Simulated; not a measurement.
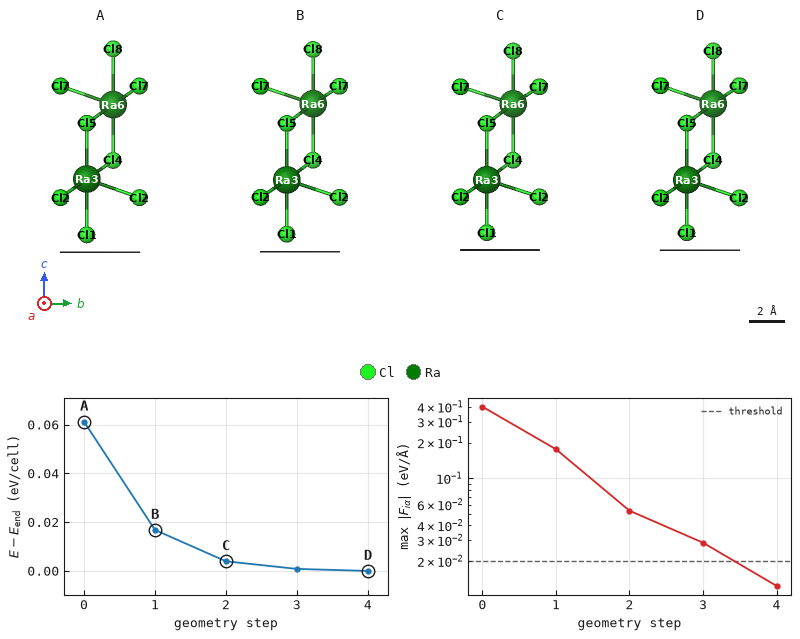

Frames of a relaxation of a slab of composition RaCl3 (cut from the Fm-3m phase), marked on the history of the run. A ball-and-stick model of the 2 × 1 repeat of the cell, outlined in the plane, without the vacuum, seen along the a axis.

The slab is the (1 1 1) face of RaCl2.

Level of theory: DFT PBEsol, scalar-relativistic, plane waves, PAW. Settings: plane-wave cutoff 600 eV; k-point mesh 6 × 6 × 1; occupations gaussian; smearing width 0.05 eV; no spin polarisation; dipole correction; atoms relaxed in a fixed cell; force threshold 0.02 eV/Å; at most 60 steps.

### What happens along the run?

The energy falls by 61.2 meV per cell of the calculation in 4 geometry steps. The largest force component goes from 0.4 to 0.012 eV/Å. The largest moves relative to the structure's centre, 0.12 Å, are those of Cl1 and Cl8. Cl8 goes along the normal (−c). Largest moves by element: Cl 0.12 Å, Ra 0.05 Å. The lattice vectors keep their values. Some distances before and after: Cl1–Ra3 3.209 → 3.042 Å, Cl4–Ra6 3.209 → 3.261 Å, Cl5–Ra6 3.209 → 3.224 Å, Cl2–Ra3 3.209 → 3.199 Å. From step 0 to 1: Ra atoms move most (0.05 Å), energy −44.4 meV per cell of the calculation. From step 1 to 2: Cl atoms move most (0.09 Å), energy −12.9 meV per cell of the calculation. From step 2 to 4: Cl atoms move most (0.06 Å), energy −4.0 meV per cell of the calculation.

Timing: the PBEsol relaxation behind this (8 atoms in its input) needed 2 min on 2 threads of Arm Neoverse V1, with a peak memory of 2 GiB. The command was `dft run input.yaml --threads 2 --pin off --max-ram 5632MiB --backend cpu --events-out ev --progress --plain --runs-dir out`. The host was shared with other jobs. The program was a development build.
